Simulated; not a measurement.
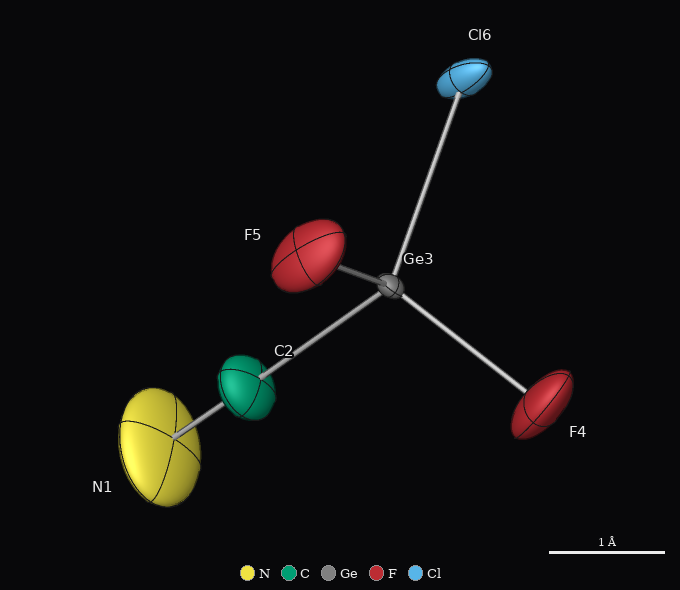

Displacement ellipsoids at the 50 % level, enlarged 3 times, from the internal vibrations of the free molecule (harmonic, no overall translation or rotation; no half-axis is drawn under 0.075 Å). Vibrations computed with RKS PBE0-D4/def2-TZVP. Temperature: 200 K.

Question. Which atom moves most?

Answer. N1, with U_eq = 0.0093 Å².

Give the displacement parameters, one line for each set of equivalent atoms.

```
  atom  U_eq (Å²)   rms amplitudes (Å)
    N1     0.0093  0.041, 0.097, 0.129
    C2     0.0034  0.041, 0.065, 0.067
   Ge3    0.00077  0.021, 0.030, 0.031
F4, F5     0.0045  0.038, 0.066, 0.088
   Cl6     0.0024  0.032, 0.036, 0.070
```

A run of the PBE0-D4/def2-TZVP vibrational analysis behind this (6 atoms in its input) needed 58 s of wall time on 4 threads of Intel Xeon 6975P-C. The host was shared, and the program was a development build.
